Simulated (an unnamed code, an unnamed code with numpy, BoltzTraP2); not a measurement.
# LiTlBr2 (invented, alpha-NaFeO2 type): Seebeck coefficient, 900 K against p-type doping, fitted and tested on a withheld row

System: LiTlBr2 (invented, alpha-NaFeO2 type), 1 Li, 1 Tl and 2 Br in the cell, space group R-3m. Cell as run: a = 7.884, b = 7.884, c = 7.884 Å, angles 31.1, 31.1, 31.1°, 4 atoms. From the study “Carriers in LiTlBr2 (invented, alpha-NaFeO2 type)”.

Method: DFT PBE, scalar-relativistic, plane waves, PAW (unnamed code). Settings shared by all rows: cutoff 420 eV. Semilocal functionals usually give gaps that are too small, and light masses that are too light along with them. Spin–orbit coupling is left out, which can shift and split bands of the heavier elements. The structure was built on a prototype and is not known to exist; its stability against other structures was not tested.

Boltzmann transport in rigid bands with a constant relaxation time, without phonon drag. Mean of the diagonal.

Results; the value marked ? is withheld:

| p-type doping (cm⁻³) | Seebeck coefficient, 900 K (μV/K) |
| --- | --- |
| 1.000e17 | 817.8 |
| 1.000e18 | 619.5 |
| 3.000e18 | 525.0 |
| 1.000e19 | ? |
| 3.000e19 | 329.7 |
| 1.000e20 | 233.8 |
| 3.000e20 | 159.7 |
| 1.000e21 | 111.4 |

What Seebeck coefficient, 900 K should the row at p-type doping = 1.000e19 cm⁻³ hold? Fit a suitable law to the other rows.

**Law.** For a non-degenerate semiconductor the Seebeck coefficient moves by (k/e) ln 10 = 198 μV/K for each decade of carriers, a straight line in log10 n. Only rows with |S| over 200 μV/K (a picked bound, near the onset of degeneracy) and past any maximum of |S| are used. In symbols, S = c0 + c1 log10 n, with Seebeck coefficient, 900 K in μV/K.

**Fit.** Least squares on 5 rows: the means are 18.5908 for log10 n and 505.16 for the value; the sums about the means are Sxx = 5.66383 and Sxy = -1105.05. So c1 = Sxy/Sxx = -195.106 and c0 = 505.16 − c1 × 18.5908 = 4132.35.

| p-type doping (cm⁻³) | log10 n | computed | fit | computed − fit |
| --- | --- | --- | --- | --- |
| 1.000e17 | 17 | 817.8 | 815.55 | 2.25 |
| 1.000e18 | 18 | 619.5 | 620.44 | -0.94 |
| 3.000e18 | 18.477 | 525.0 | 527.38 | -2.38 |
| 3.000e19 | 19.477 | 329.7 | 332.27 | -2.57 |
| 1.000e20 | 20 | 233.8 | 230.23 | 3.57 |

The slope is -195 μV/K a decade, 98 % of the non-degenerate 198.

**Prediction.** At p-type doping = 1.000e19 cm⁻³, log10 n = 19, so the law predicts 425.34 μV/K. The computed value is 422.1 μV/K, 3.24 below the prediction (0.8 % of it). The row lies between fitted rows, so this is an interpolation. The miss is 1.3 times the rms residual of the fit, 2.49.

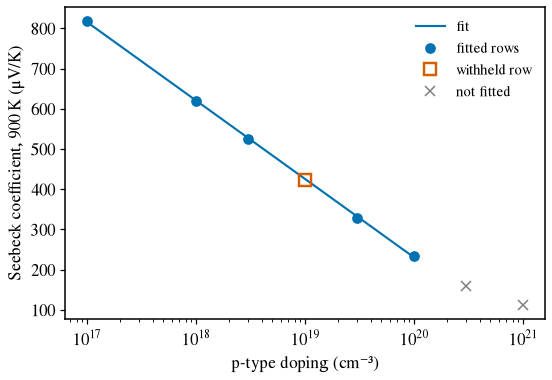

The rows, the fitted law and the withheld row.

Wall times in the study that this comes from, which may hold more runs than are used here (unnamed code, PBE, LiTlBr2, 4 atoms, cutoff 420 eV), all on 2 threads of Arm Neoverse V2, shared host:

| run | k-mesh | dense mesh | runs | wall time |
| --- | --- | --- | --- | --- |
| SCF | 6×6×6 | – | 1 | 2.1 s |
| cell relaxation | 6×6×6 | – | 1 | 9 s |
| cell relaxation | 9×9×9 | – | 2 | 14 to 26 s each |
| SCF | 9×9×9 | – | 1 | 5 s |
| SCF, dense-mesh levels and bands, from a saved state | 9×9×9 | 18×18×18 | 1 | 28 s |
| SCF and states at listed k-points, from a saved state | 9×9×9 | – | 3 | 5.6 to 13 s each |

[Hosts, paths, dates, database ids (printed as entryN), source tags and the programs' standing remarks are cut or masked in the printed files.]
